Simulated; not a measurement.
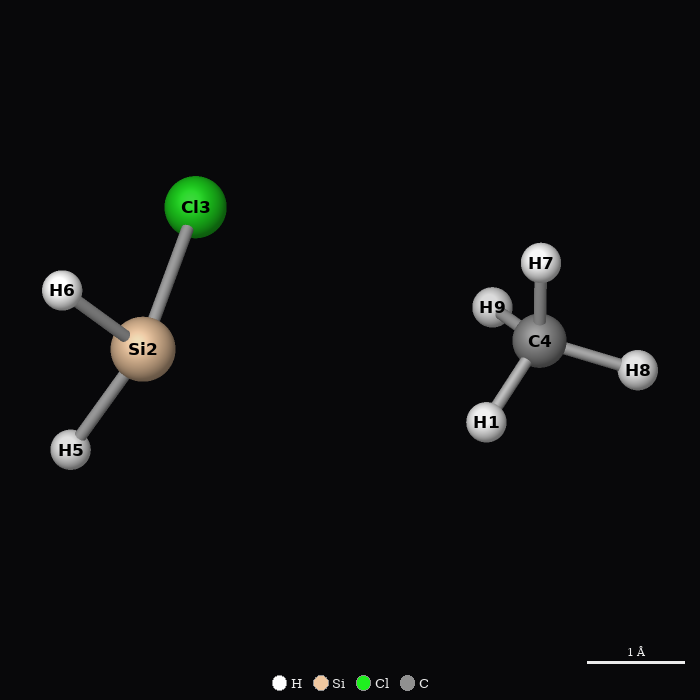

State: neutral, doublet. Computed geometry: PBE0-D4/def2-TZVP optimisation. No frequency run is at hand to confirm it as a minimum.

**What is the geometry at C4?**

C4 has 4 neighbours (H1 at 1.09, H7 at 1.09, H8 at 1.09, H9 at 1.09 Å); the arrangement is tetrahedral.

**How are the neighbours of atom 2 arranged?**

Si2 has 3 neighbours (Cl3 at 2.05, H5 at 1.49, H6 at 1.49 Å); the arrangement is trigonal pyramidal.

Run time: the PBE0-D4/def2-TZVP run behind this (9 atoms in its input) took 3.1 min of wall time on 4 threads of Arm Neoverse N1. The host was shared, so the time is rough. The program was a development build.
